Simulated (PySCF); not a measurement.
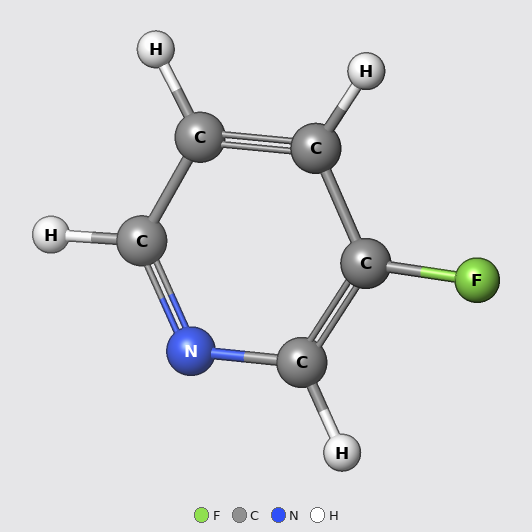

The geometry was computed by an optimisation with PBE0-D3(BJ)/def2-TZVP. No frequency run is at hand to confirm it as a minimum. Properties computed with WP04/pcSseg-2 in chloroform (IEF-PCM) (PySCF 2.14.0).

> Estimate the LUMO energy (Kohn–Sham orbital).

−3.18 eV.

> What is the HOMO energy (Kohn–Sham orbital)?

−8.73 eV.

> Estimate the dipole moment.

2.66 D.

Timing: the WP04/pcSseg-2 NMR shielding run behind this (11 atoms in its input) took 30 s (wall time) on one thread of Arm Neoverse V2, with a peak memory of 1.3 GiB. The host was shared with other jobs, which can slow a run.
